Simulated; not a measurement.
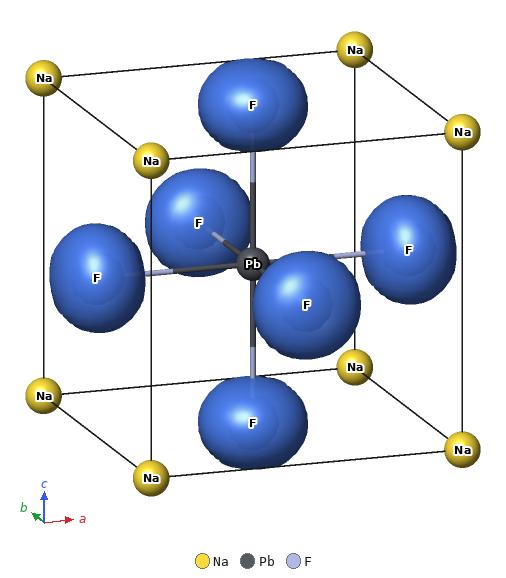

The picture shows: NaPbF$_{3}$. Isosurface of the ELF at 0.75 (blue), seen slightly off an axis. Only the valence region is drawn (cores and ρ < 0.01 e/Å³ removed). Sticks mark near contacts.

Space group Pm-3m; started from the cubic perovskite prototype, which need not be the ambient phase.

These are results of DFT, r2SCAN+rVV10, plane waves, PAW, not measurements.

Core electrons are frozen (PAW), and the valence fields are smoothed inside the atomic spheres.

```
CELL_PARAMETERS angstrom
4.74721 0.00000 0.00000
0.00000 4.74721 0.00000
0.00000 0.00000 4.74721
ATOMIC_POSITIONS crystal
Na 0.00000 0.00000 0.00000
Pb 0.50000 0.50000 0.50000
F 0.50000 0.50000 0.00000
F 0.50000 0.00000 0.50000
F 0.00000 0.50000 0.50000
```

> What do the ELF domains correspond to?

At this value the surface marks out three regions wrapped around F (the valence shell of each), counted in one cell of 5 atoms. Regions shared between cells count once.

Values along some short contacts:
Pb–F (2.37 Å): the ELF is about 0.15 at the midpoint; no localised pair shows between them. Na–F (3.36 Å): the ELF is about 0.05 at the midpoint; no localised pair shows between them.

Timing: the r2SCAN+rVV10 relaxation behind this (5 atoms in its input) took 14 s of wall time on 2 threads of AMD EPYC 7R13 (Zen 3), with a peak memory of 0.85 GiB. Command: `dft run input.yaml --threads 2 --pin off --max-ram 29491MiB --backend cpu --events-out ev --progress --plain --runs-dir out`. The host was shared, and the program was a development build.
